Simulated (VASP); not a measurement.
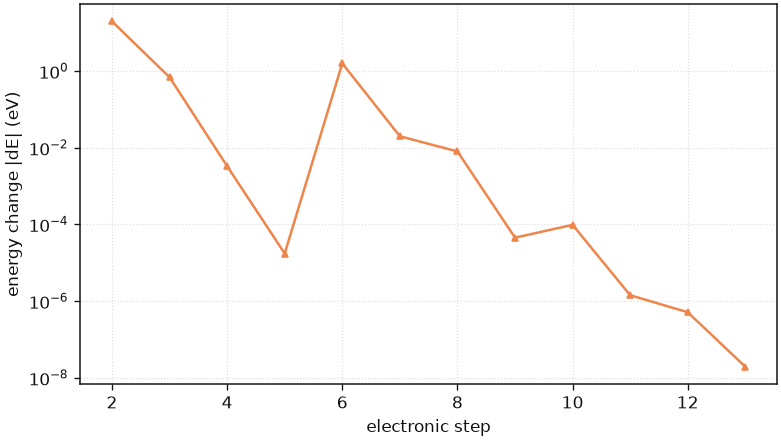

The plot shows the electronic steps of a calculation: energy change |dE|.

SiC (2 atoms in the cell), run with VASP.

INCAR
```
ENCUT = 520.000000
SIGMA = 0.020000
EDIFF = 1.00e-07
PREC = Accurate
IBRION = -1
ISIF = 2
ISMEAR = -1
NBANDS = 11
NSW = 0
LASPH = .TRUE.
LCHARG = .FALSE.
LWAVE = .FALSE.
GGA = 91
LREAL = Auto
ALGO = Normal
NELM = 51
```

KPOINTS
```
KPOINTS created by Atomic Simulation Environment
0
Gamma
10 10 10
0 0 0
```

POSCAR
```
Si C
 1.0000000000000000
     0.0000000000000000    2.2651744451000000    2.2651744451000000
     2.2651744451000000    0.0000000000000000    2.2651744451000000
     2.2651744451000000    2.2651744451000000    0.0000000000000000
 Si  C
   1   1
Cartesian
  0.0000000000000000  0.0000000000000000  0.0000000000000000
  1.1325872225500000  1.1325872225500000  1.1325872225500000
```

> Did the calculation converge?

It converged, after 13 steps. The energy change falls unevenly and jumps up by a factor of two or more twice on the way down, most sharply at step 6 (by about 5 orders of magnitude). The jump at step 6 comes where the charge density, held fixed for the first 5 steps, starts to be updated.

> Read the energy change at the first and at the last step drawn.

It starts near 20 and ends near 2 × 10⁻⁸ eV.

The VASP run behind this (2 atoms in its input) took 9 s (wall time) on one MPI rank of Intel Xeon Platinum 8488C. The command was `mpirun -np 1 vasp_std`. The host was shared with other jobs, which can slow a run.
